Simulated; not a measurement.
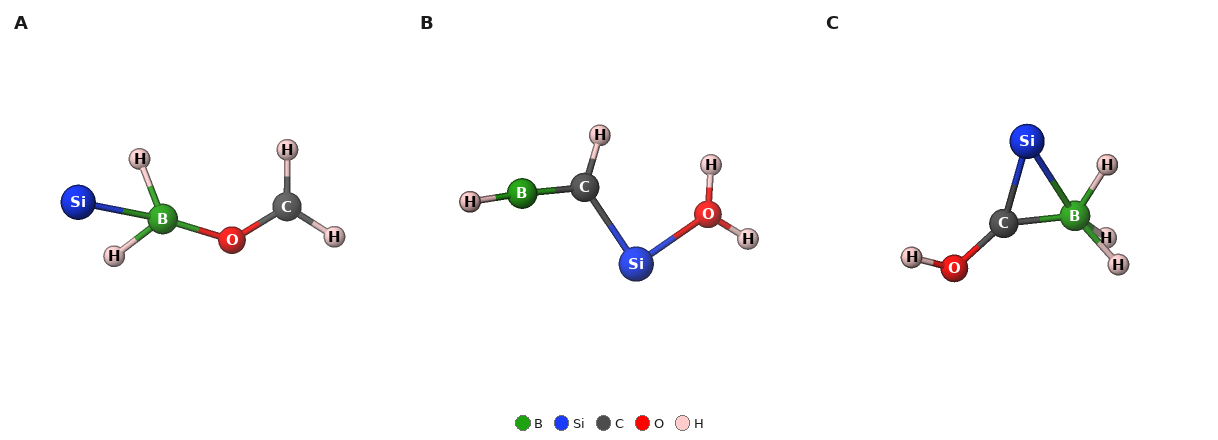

3 stationary structures of one formula. State: charge +1, singlet. Geometries: PBE0-D4/def2-TZVP. Electronic energies: RHF-CCSD(T) (frozen core)/def2-TZVPP, without zero-point energy. No frequency run is at hand to confirm each as a minimum. Each is one conformer, not always the lowest.

> Rank them by energy, lowest first.

B is lowest (Cs); A lies 29.2 kcal/mol above it (C1), C lies 56.5 kcal/mol above it.

Cost: 3 timed runs behind this (CCSD(T)/def2-TZVPP; inputs of 8 atoms) took 32 to 38 s of wall time each, on 2 threads of Intel Xeon Platinum 8259CL. The hosts were shared with other jobs. The program was a development build.
